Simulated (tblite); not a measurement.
**Run report: C$_{3}$H$_{13}$BOPSi (charge +1), molecular dynamics**

System: C$_{3}$H$_{13}$BOPSi, charge +1.
Method: GFN2-xTB Langevin dynamics, gas phase (tblite 0.8.0).

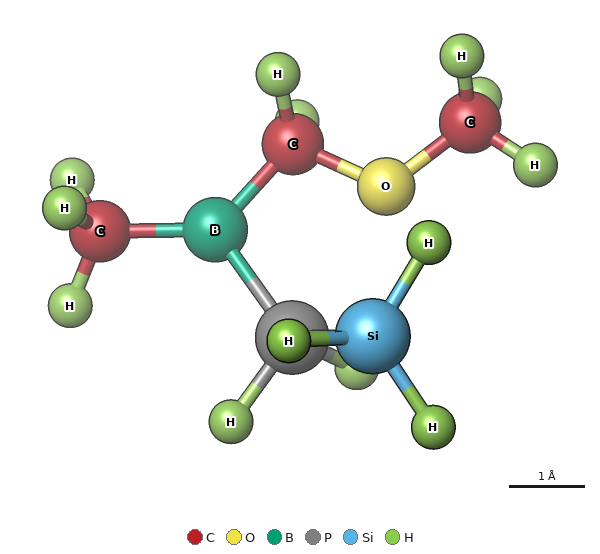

Fig. 1: The structure as given in the input (ball-and-stick view, seen at a tilt). Bond lengths as drawn: B–C 1.55 to 1.57 Å, B–P 1.91 Å, C–H 1.09 to 1.10 Å, C–O 1.42 to 1.43 Å, H–P 1.37 to 1.39 Å, H–Si 1.46 Å and P–Si 2.29 Å.

## The input
```
{"job": {"kind": "md", "xc": "GFN2-xTB", "basis": "xTB", "temperature": 300, "steps": 2000, "every": 50}, "charge": 1, "multiplicity": 1}
C     -2.100812     1.628031    -0.106808
O     -0.996995     0.742795    -0.147366
C     -1.296157    -0.612160     0.193745
B      0.097779    -1.328945     0.096118
C      0.487259    -2.796434     0.389640
P      1.332092     0.036658    -0.418271
Si     1.953732     1.827623     0.870147
H     -1.737490     2.603794    -0.421631
H     -2.507490     1.696005     0.906612
H     -2.887771     1.297244    -0.790241
H     -1.748309    -0.659411     1.195615
H     -2.058705    -1.014009    -0.489631
H     -0.329631    -3.505285     0.276617
H      1.331698    -3.146631    -0.202577
H      0.810345    -2.882508     1.430987
H      2.514102    -0.591766    -0.787057
H      0.946332     0.464243    -1.662557
H      2.778793     1.190192     1.895659
H      0.710121     2.403516     1.365324
H      2.695959     2.657727    -0.075164
```

The first line tells a small driver script what to run in tblite; the rest is the geometry in Å.

Run on 1 CPU thread, shared host.

Run as:
```bash
OMP_NUM_THREADS=1 python <driver script> task.json out
```

## Log
```
t/fs     T/K      E/eV
    0.0   246.4   -603.64118
   25.0   197.6   -603.21382
   50.0   226.9   -603.12420
   75.0   228.7   -603.03681
  100.0   315.7   -602.99240
  125.0   360.4   -602.69992
  150.0   368.3   -602.69024
  175.0   333.8   -602.81453
  200.0   270.6   -602.67830
  225.0   327.9   -603.04390
  250.0   314.4   -603.13383
  275.0   253.3   -602.96987
  300.0   278.3   -602.95776
  325.0   284.0   -602.94222
  350.0   241.0   -602.92020
  375.0   280.2   -603.06258
  400.0   294.6   -603.03854
  425.0   363.4   -603.02202
  450.0   355.9   -602.76035
  475.0   359.9   -602.80294
  500.0   272.4   -602.89296
  525.0   260.9   -602.79721
  550.0   274.3   -602.57312
  575.0   377.0   -602.86939
  600.0   420.8   -602.86592
  625.0   369.3   -602.63070
  650.0   346.7   -602.47091
  675.0   341.5   -602.67432
  700.0   339.7   -602.89981
  725.0   370.3   -602.99651
  750.0   387.3   -602.89022
  775.0   263.8   -602.73894
  800.0   244.3   -602.83393
  825.0   427.6   -603.02601
  850.0   336.7   -602.70330
  875.0   301.3   -602.95277
  900.0   300.7   -602.85277
  925.0   267.5   -603.00698
  950.0   349.6   -602.98626
  975.0   241.9   -602.88541
 1000.0   308.6   -602.71964
```

## Trajectory as extended XYZ (Å, eV, eV/Å), 11 of the 41 frames kept, from step=0 to step=40
```
20
Properties=species:S:1:pos:R:3:forces:R:3 step=0 time_fs=0.0 energy=-603.64118 temperature=246.4
C    -2.1008    1.6280   -0.1068    0.0015   0.0017   0.0000
O    -0.9970    0.7428   -0.1474   -0.0007   0.0024   0.0022
C    -1.2962   -0.6122    0.1937   -0.0025  -0.0047   0.0000
B     0.0978   -1.3289    0.0961    0.0003   0.0040  -0.0024
C     0.4873   -2.7964    0.3896    0.0030  -0.0002  -0.0001
P     1.3321    0.0367   -0.4183    0.0059   0.0001  -0.0040
Si    1.9537    1.8276    0.8701   -0.0023   0.0056   0.0032
H    -1.7375    2.6038   -0.4216    0.0040  -0.0002  -0.0002
H    -2.5075    1.6960    0.9066   -0.0068  -0.0005  -0.0021
H    -2.8878    1.2972   -0.7902    0.0035   0.0012   0.0021
H    -1.7483   -0.6594    1.1956    0.0025  -0.0051  -0.0010
H    -2.0587   -1.0140   -0.4896    0.0067  -0.0007   0.0011
H    -0.3296   -3.5053    0.2766   -0.0060   0.0059   0.0048
H     1.3317   -3.1466   -0.2026   -0.0003  -0.0060  -0.0064
H     0.8103   -2.8825    1.4310    0.0015   0.0088   0.0028
H     2.5141   -0.5918   -0.7871    0.0006   0.0032   0.0084
H     0.9463    0.4642   -1.6626   -0.0073  -0.0003  -0.0067
H     2.7788    1.1902    1.8957   -0.0013  -0.0053  -0.0032
H     0.7101    2.4035    1.3653    0.0029  -0.0035   0.0000
H     2.6960    2.6577   -0.0752   -0.0054  -0.0065   0.0014
20
Properties=species:S:1:pos:R:3:forces:R:3 step=4 time_fs=100.0 energy=-602.99240 temperature=315.7
C    -2.0910    1.6676    0.1676   -0.1637  -1.1750   1.2203
O    -0.9103    0.8320    0.0844   -1.8761  -0.6577   0.7589
C    -1.2662   -0.5854    0.2863    0.8664   0.5999  -1.1859
B     0.0984   -1.3153    0.0398   -0.3961  -0.7781   0.1341
C     0.3002   -2.8448    0.3374    0.2458   0.3849  -2.6190
P     1.3178    0.0069   -0.4934    1.0173  -1.5105  -0.2254
Si    2.0265    1.8188    0.7150    0.1940  -0.5361   0.0475
H    -1.8167    2.6849    0.1919    0.6605   1.0828   0.0159
H    -2.6654    1.4604    1.1277    0.6612   0.0456  -1.0022
H    -2.7550    1.5321   -0.6742   -0.1219  -0.3610  -0.2926
H    -1.7740   -0.8598    1.1886   -0.1360   0.5507   0.9755
H    -1.9987   -0.8914   -0.4637   -0.1279   0.1440  -0.4423
H    -0.5769   -3.4452    0.1134   -0.0818  -0.0428  -0.3387
H     1.1865   -3.3580   -0.1010   -0.5982   0.5065   0.5448
H     0.2983   -2.8483    1.3648    0.5614  -0.3472   2.5485
H     2.3611   -0.8434   -1.1095   -0.6553   1.0875   0.5887
H     0.7892    0.5027   -1.6239   -0.2143   0.2065  -0.6417
H     1.9107    1.5741    2.1457    0.1139  -0.1889   0.0472
H     1.0360    2.7653    0.3095   -0.2962   0.5943  -0.2922
H     3.3274    1.7287    0.0728    0.3469   0.3946   0.1587
20
Properties=species:S:1:pos:R:3:forces:R:3 step=8 time_fs=200.0 energy=-602.67830 temperature=270.6
C    -2.0749    1.7546    0.4661    1.6111  -0.9820   2.2425
O    -0.9069    0.8832    0.1817   -1.4759   0.5685   0.5067
C    -1.1066   -0.4023    0.7851    1.1277  -0.5128   0.4062
B     0.0762   -1.3346    0.2331   -0.5564   0.8472   0.2228
C     0.4162   -2.8405    0.1584    0.0698   0.7960   0.1303
P     1.2040   -0.0590   -0.5930    1.4697  -1.8400  -1.8853
Si    1.9851    1.7330    0.4109    1.5180   0.2325   0.2586
H    -1.9944    2.6989    0.0403    0.3741   1.1857  -1.5901
H    -2.1074    2.0543    1.5600    0.1673  -0.8991  -0.6449
H    -2.9735    1.2376    0.2322   -0.6310  -0.2849  -0.3988
H    -0.9202   -0.3250    1.9059   -0.7846  -0.0754  -0.8917
H    -2.0895   -0.7902    0.5215   -0.2160   0.0809   0.4973
H    -0.3680   -3.5202    0.4010   -0.5029  -0.4188   0.3250
H     0.5973   -2.9089   -0.9096    0.4885  -0.6333  -0.2083
H     1.3044   -3.1324    0.7358   -0.1541   0.0761  -0.4841
H     2.2106   -0.8876   -1.2762   -0.3199   0.5592   1.1005
H     0.8777    0.2834   -1.8719   -0.8924   0.3516  -0.0284
H     1.3811    1.5218    1.6737   -0.2908  -0.0349   1.1559
H     1.2154    2.6451   -0.3551   -0.2168   0.9383  -0.5138
H     3.4887    1.6872    0.4792   -0.7853   0.0451  -0.2002
20
Properties=species:S:1:pos:R:3:forces:R:3 step=12 time_fs=300.0 energy=-602.95776 temperature=278.3
C    -1.9332    1.5656    0.8071   -0.3301  -1.4878   0.3420
O    -1.0374    0.6920    0.1059   -0.7867  -0.1410   1.2006
C    -1.1053   -0.5946    0.7011    0.9811  -1.2580  -1.6942
B     0.1828   -1.3935    0.1407   -0.5752   0.4483  -0.1718
C     0.5280   -2.8807    0.4737    1.6137   0.9741  -0.1278
P     1.1436    0.0515   -0.7772    1.6694  -0.9372   1.7406
Si    1.9479    1.9134    0.3578    0.5574  -0.3946   0.3536
H    -1.8207    2.4559    0.2901    0.1412   2.0377  -0.4465
H    -1.6628    1.5907    1.8822   -0.1517   0.2730  -0.5605
H    -3.0029    1.2556    0.7065    0.7483  -0.1083   0.0633
H    -1.0837   -0.5764    1.7591    0.2392   0.3960   1.3700
H    -2.0577   -1.0801    0.4967   -0.3412  -0.0760  -0.3649
H     0.6184   -2.8836    1.5445   -0.3365  -0.1341   0.8471
H    -0.1735   -3.6520    0.2285   -0.2611  -0.1706  -0.2641
H     1.5616   -3.1736    0.1972   -0.7009  -0.0344  -0.4717
H     2.2229   -0.3681   -1.6121   -0.5634  -0.0092   0.4563
H     0.3786    0.5711   -1.6722   -1.4665   0.6915  -1.8403
H     1.6589    1.7560    1.7852   -0.1107  -0.2343  -0.0443
H     1.4463    3.2255   -0.0134   -0.1467  -0.0734  -0.3908
H     3.3657    1.6032    0.0856   -0.1796   0.2384   0.0034
20
Properties=species:S:1:pos:R:3:forces:R:3 step=16 time_fs=400.0 energy=-603.03854 temperature=294.6
C    -1.8921    1.6443    0.7021   -0.5826   0.3189  -1.1657
O    -0.9731    0.6719    0.3120    1.8476  -0.0861  -0.3693
C    -1.1600   -0.6910    0.6156   -0.1023  -0.8928  -0.5098
B     0.1774   -1.3855    0.0693   -1.0366   1.1769  -0.1235
C     0.8419   -2.6867    0.3923    1.4247  -1.9968   0.2620
P     1.0983    0.0340   -0.7756    1.9420  -0.6097   1.8359
Si    1.8179    1.8431    0.4221   -1.1330   0.2690   0.5632
H    -1.3887    2.6238    0.6514   -0.1728  -0.3811  -0.1131
H    -2.2376    1.5040    1.7130   -0.4219  -0.1855   0.2296
H    -2.6614    1.5671   -0.1000   -0.3254   0.5871   0.9683
H    -1.2302   -0.8637    1.6665    0.0232   0.0712   1.2674
H    -2.1324   -1.0843    0.2683    0.1842   0.1443  -0.3980
H     1.3704   -2.6195    1.3539    0.1266   0.4512  -0.0265
H     0.2834   -3.5907    0.6005   -0.8128   0.0112  -0.1669
H     1.6272   -3.0555   -0.3048   -0.3526   0.6011   0.1670
H     2.2926   -0.4791   -1.3369   -0.5737   0.1233  -0.0803
H     0.4809    0.5197   -1.8080   -0.9563   0.6041  -1.6897
H     1.1688    1.8648    1.7591    0.2305  -0.2412  -0.4042
H     1.2389    2.8624   -0.4269   -0.1459   0.2967  -0.1984
H     3.2271    2.0130    0.5048    0.8372  -0.2620  -0.0479
20
Properties=species:S:1:pos:R:3:forces:R:3 step=20 time_fs=500.0 energy=-602.89296 temperature=272.4
C    -2.0676    1.4865    0.4808   -0.6832  -1.3426   0.1989
O    -0.9031    0.6805    0.2850   -0.6743   0.6146   0.3536
C    -1.0813   -0.6818    0.7179   -0.2345   1.2455  -0.9257
B     0.2490   -1.2436    0.2304    1.7931  -2.6899   1.4504
C     0.9511   -2.5484    0.9368    1.1000   2.0700  -1.6607
P     1.1945   -0.0430   -0.8263   -0.1620   0.2315  -1.8759
Si    1.6721    1.8840    0.2468    1.2402  -0.0434   0.2737
H    -1.7911    2.4460    0.0883   -0.5351   0.2515  -0.6910
H    -2.3346    1.6563    1.5361    0.3871  -0.3043   0.0057
H    -2.9452    0.8757    0.0547    0.9452   1.4799   0.0291
H    -1.2647   -0.6705    1.7710   -0.1622  -0.2854   0.8695
H    -1.9803   -1.0595    0.2243   -0.1552  -0.2859   0.0135
H     1.5381   -2.3963    1.8511    0.1503   0.5087  -0.4688
H     0.2325   -3.2005    1.2825   -1.6164  -1.5911   0.3099
H     1.6104   -3.0172    0.1787   -0.2783   0.0142   0.6356
H     2.2945   -0.6280   -1.4996   -0.3907   0.1357   0.4712
H     0.4919    0.3102   -2.0182    0.2999  -0.2881   0.8946
H     1.4917    1.3730    1.6286    0.2338   0.3338  -0.2872
H     0.8425    2.9848   -0.1398   -0.5449   0.2694  -0.1523
H     3.0463    2.1987   -0.3502   -0.7128  -0.3242   0.5560
20
Properties=species:S:1:pos:R:3:forces:R:3 step=24 time_fs=600.0 energy=-602.86592 temperature=420.8
C    -2.2190    1.2962    0.1760    0.1875  -3.6034   1.0699
O    -0.9851    0.5099    0.2448   -0.3005   1.1162  -0.6068
C    -1.0857   -0.8413    0.6770   -0.4594   0.9171   1.3618
B     0.3643   -1.3354    0.3836   -0.1931  -0.5333  -0.3554
C     0.8873   -2.7094    0.8263    1.9978   0.6882   0.9164
P     1.2324    0.1067   -0.5918   -0.3666  -1.6425  -0.8784
Si    1.7272    2.0997    0.1765    1.1253   0.9128   0.8165
H    -1.8776    2.2373   -0.0083    0.5157   2.5765  -0.5363
H    -2.6586    1.2074    1.2107   -0.1887   0.1666  -1.2420
H    -2.7970    0.8670   -0.6739   -0.1458   0.4508   0.8753
H    -1.2672   -0.7810    1.8194   -0.0704  -0.4717  -1.2914
H    -1.9705   -1.2835    0.1949    0.3144  -0.2853   0.2734
H     1.0209   -2.7556    1.9071   -0.0752   0.6675   0.6184
H     0.1920   -3.4907    0.7903   -0.9880  -1.1769  -0.9047
H     1.9126   -3.0209    0.5565   -0.6329   0.0684  -0.6835
H     2.4260   -0.5090   -0.9388    0.1808   0.1455  -0.1146
H     0.7689    0.2481   -1.9334    0.0273  -0.2403   0.9902
H     1.2356    2.1012    1.5688    0.1574   0.0136  -0.2398
H     0.9559    2.9710   -0.6889   -0.0257   0.1942  -0.1384
H     3.2551    2.1436    0.0551   -1.0598   0.0359   0.0694
20
Properties=species:S:1:pos:R:3:forces:R:3 step=28 time_fs=700.0 energy=-602.89981 temperature=339.7
C    -2.6592    0.8999    0.1050    2.3039   0.2271   2.1116
O    -1.2569    0.4166    0.0642   -0.8144   0.4361  -0.2355
C    -1.0384   -0.8579    0.7019   -1.1109   0.6602   0.4799
B     0.3884   -1.2962    0.2858    1.2252  -0.5729   0.4399
C     1.3004   -2.5826    0.5044   -0.7917  -0.2113   1.4194
P     1.2846    0.1943   -0.5165   -1.1425  -0.1282   1.5005
Si    1.8045    2.1855    0.4018   -1.4694  -0.2813   0.3602
H    -2.7149    1.8553   -0.3897    0.2657   0.1752  -0.1442
H    -2.8785    1.0346    1.2057   -0.1713  -0.1065  -1.0452
H    -3.3049    0.2112   -0.3504   -0.8089  -0.9934  -0.5070
H    -1.3424   -0.7656    1.7889    0.7035  -0.1004  -0.6195
H    -1.8073   -1.5280    0.3364   -0.2795  -0.5971  -0.3108
H     2.0682   -2.3799    1.2562    0.2537   0.6539  -0.1682
H     0.8662   -3.4654    1.0103   -0.4864   0.3534  -0.6646
H     1.8420   -2.9400   -0.3488    0.0935   0.0405  -0.5756
H     2.4146   -0.2737   -0.9952    1.5912  -0.6837  -0.6129
H     0.6998    0.4227   -1.6626   -0.9020   0.3222  -1.5247
H     0.5063    2.5703    0.9206   -0.2329   0.3253  -0.0585
H     2.3265    2.8801   -0.6990    0.6484   0.7450  -0.8915
H     2.5012    1.6559    1.5000    1.1249  -0.2642   1.0467
20
Properties=species:S:1:pos:R:3:forces:R:3 step=32 time_fs=800.0 energy=-602.83393 temperature=244.3
C    -2.5714    0.8025   -0.1311   -0.3499  -2.1872  -0.3557
O    -1.2341    0.4309    0.2419   -0.7157  -0.0666   0.6850
C    -1.0601   -0.9549    0.7158    1.0795   1.1673  -1.7834
B     0.5028   -1.1723    0.2874   -1.4319  -0.7185   0.6603
C     1.1651   -2.5157    0.5864    1.2549  -0.7895  -1.1979
P     1.1576    0.2929   -0.6524   -0.1430   0.3440   1.3093
Si    1.9379    2.0964    0.5609    0.6493   0.2404  -0.7296
H    -2.6207    1.8402   -0.4018    0.3012   0.2086  -0.2584
H    -3.3458    0.6198    0.6568    0.8307   0.0432  -0.3017
H    -2.8146    0.0863   -0.9996   -0.1433   1.2515   0.8006
H    -1.2517   -1.0107    1.7931   -0.4193  -0.2397  -0.4441
H    -1.6730   -1.6225    0.0380    0.1836   0.4622   1.1403
H     2.2979   -2.4900    0.5397   -1.3008  -0.4272  -0.4104
H     0.9250   -2.9003    1.5350   -0.2734  -0.2254   1.4763
H     0.6904   -3.3560   -0.0316    1.0434   1.1296   0.2338
H     2.2149   -0.1083   -1.3688    0.7529  -0.3758  -0.6483
H     0.2313    0.4991   -1.5882   -0.4080   0.3440  -0.7823
H     0.9932    3.1168    0.1289   -0.0021   0.1312   0.0027
H     3.3494    2.2614   -0.0420   -1.0369  -0.1854   0.5639
H     1.7800    1.7304    1.9607    0.1287  -0.1069   0.0396
20
Properties=species:S:1:pos:R:3:forces:R:3 step=36 time_fs=900.0 energy=-602.85277 temperature=300.7
C    -2.3426    1.0459    0.1328   -1.3075   1.3266  -0.0737
O    -1.0646    0.4285    0.1726   -0.9147  -0.5234   0.1740
C    -1.0289   -0.9814    0.6099    1.8246   2.2614   0.2111
B     0.4559   -1.3310    0.2244    0.7054  -1.3064   0.3869
C     1.3267   -2.6199    0.5962   -0.0331   0.0034  -2.4743
P     1.1774    0.2074   -0.6855   -0.0210   0.0529   1.5136
Si    1.6290    2.1492    0.5522    0.2734   0.5847  -0.2134
H    -2.3303    2.0402    0.6706    0.3581  -0.9298  -0.3132
H    -3.1343    0.4551    0.6420    0.6132   0.1268  -0.3718
H    -2.7397    1.3257   -0.9072    0.8720  -0.8134   1.0376
H    -1.3542   -1.0498    1.6354    0.2036   0.0921   0.7118
H    -1.7168   -1.5594    0.1088   -1.6534  -1.2432  -1.5669
H     2.3383   -2.4824    0.1914   -0.1138  -0.0863   0.0924
H     1.4200   -2.7242    1.6195    0.1048   0.0569   2.2203
H     1.0570   -3.6777    0.3048   -0.2954   1.3039  -0.0988
H     2.3251   -0.0723   -1.3779    0.3870  -0.2668  -0.0625
H     0.3501    0.3117   -1.7212   -0.5476   0.3862  -0.9025
H     0.3736    2.8772    0.8404    0.1999  -0.5100   0.0832
H     2.3352    3.0237   -0.4247   -0.0731  -0.4391   0.1466
H     2.5577    1.7799    1.6721   -0.5824  -0.0767  -0.5004
20
Properties=species:S:1:pos:R:3:forces:R:3 step=40 time_fs=1000.0 energy=-602.71964 temperature=308.6
C    -2.3143    1.1675    0.2153   -2.3680   1.6736  -0.5292
O    -1.1158    0.5197    0.0066    0.6671  -0.3853  -0.4880
C    -1.1034   -0.8034    0.4910   -0.4884  -1.6738   0.1017
B     0.4239   -1.3065    0.2798   -1.4261   1.2432  -0.4145
C     1.1692   -2.5550    0.6706   -0.1625  -1.5940  -0.0840
P     1.2190    0.1445   -0.6904    0.1844  -0.1724   1.1402
Si    1.7207    2.0144    0.5753    1.2153   0.7625  -0.4086
H    -2.1846    2.0403    0.9691   -0.3823  -1.4235  -1.0002
H    -3.1332    0.4280    0.5344    1.0750   1.2297  -0.1787
H    -2.6998    1.6259   -0.7968    0.7183  -0.6282   1.6739
H    -1.4206   -0.7552    1.5574    0.2041  -0.3898  -0.3270
H    -1.9444   -1.4711   -0.0391    1.5692   1.1305   0.8102
H     2.1614   -2.6507    0.2762    0.6986   0.3010  -0.0705
H     1.2278   -2.5990    1.7543    0.0113  -0.2209   0.2014
H     0.7162   -3.5218    0.3493   -0.1753   0.6336   0.4383
H     2.4674   -0.3577   -1.0040    0.0531   0.0288  -0.4369
H     0.4973   -0.0057   -1.8327    0.1102   0.3991  -0.4819
H     0.5084    2.7146    0.8075   -0.8635   0.2385   0.0685
H     2.7129    2.9821   -0.0566   -0.5642  -0.8446   0.0654
H     2.3444    1.4984    1.7952   -0.0764  -0.3078  -0.0800
```

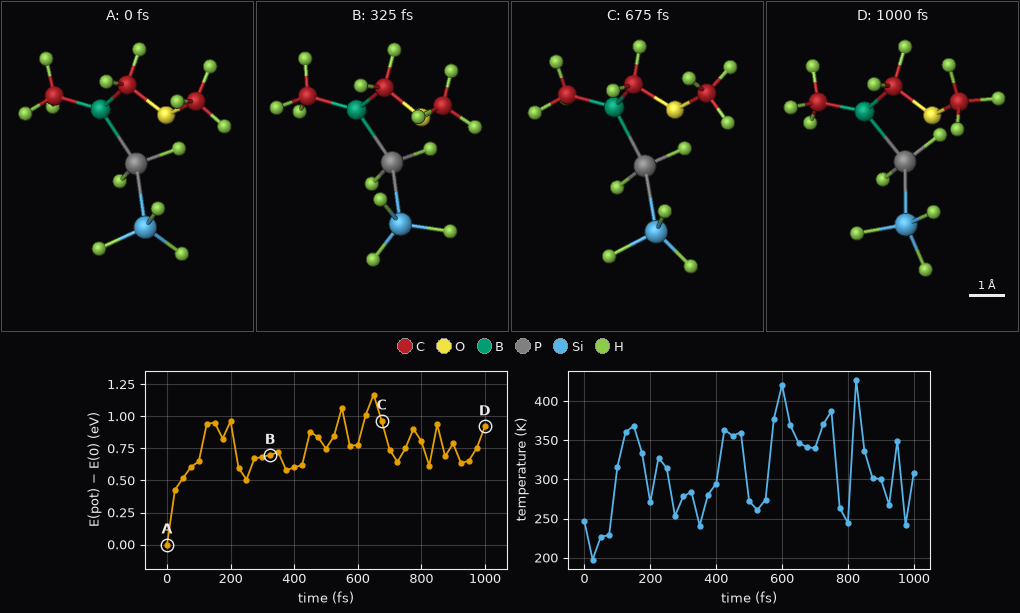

Fig. 2: Frames of the molecular dynamics (ball-and-stick, seen at a tilt) above the curves, on which the letters mark them. The trajectory kept here has 41 frames over 1000 fs. The temperature starts at 246 K, ranges from 198 to 428 K and averages 324 K over the second half. The potential energy ends 0.922 eV above its first value. After an unweighted best fit of the last frame on the first, the root-mean-square displacement is 1.34 Å, and H19 has moved furthest (2.72 Å).

## Summary

| quantity | value |
| --- | --- |
| outcome | finished |
| mean temperature over the second half | 324 K |
| trajectory | 41 frames kept, 1000 fs |
| wall time | 60 s |
| peak memory | 0.19 GiB |
